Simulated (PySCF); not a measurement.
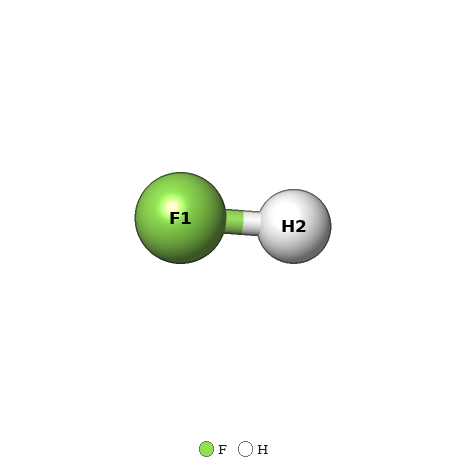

Numbered structure. The geometry was computed by an optimisation with PBE0-D4/def2-TZVP. No frequency run is at hand to confirm it as a minimum.

List the bonds and their lengths.

```json
{"bond": "F1–H2", "length (Å)": "0.920"}
```

Run time: the PBE0-D4/def2-TZVP relaxation behind this (2 atoms in its input) took 1.4 s of wall time on 4 threads of Arm Neoverse V2. The host was shared, so the time is rough.
